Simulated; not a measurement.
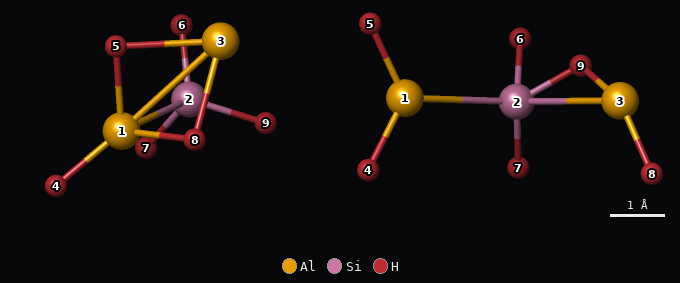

Two geometries of Al2SiH6, drawn at one scale. One is the start of a relaxation, the other its converged end. The picture is a ball-and-stick view, seen from a free direction.

The calculation used an electronic-structure code, RKS PBE-D4/def2-SVP. Settings: force threshold 0.03 eV/Å; at most 250 steps.

Which geometry has the lower energy?

The left one is the relaxed one. After 44 accepted moves (46 points after the start) the energy has fallen by 91.2 kcal/mol. The largest force component goes from 5.1 to 0.023 eV/Å. The line search rejected the trial steps at points 40, 43 of the run, counted from 0. The forces were under the threshold at step 36 (counted from 0), but the run went on from there. The largest move after the best rigid fit is that of H8, 2.36 Å. Largest moves by element: H 2.36 Å, Al 1.73 Å, Si 0.54 Å. Some distances before and after: Al1–H8 4.896 → 1.704 Å, Al3–H5 4.897 → 1.960 Å, Al3–H9 1.500 → 3.335 Å, Al1–Al3 4.035 → 2.559 Å. New bonds form: Al1–H8 (4.90 → 1.70 Å). Bonds break: Al3–H9 (1.50 → 3.34 Å). Bond angles that change, for instance: H6–Si2–H9 75.0° → 108.6°, Si2–Al1–H5 120.4° → 96.9°, H7–Si2–H9 121.0° → 105.3°.

Time and hardware: the run behind this (9 atoms in its input) took 63 s of wall time on 2 threads of Arm Neoverse V1. Launch command: `dft run in.yaml --threads 2 --pin off --events-out ev --progress --plain --max-ram 4352MiB`. The host was shared with other jobs. The program was a development build.
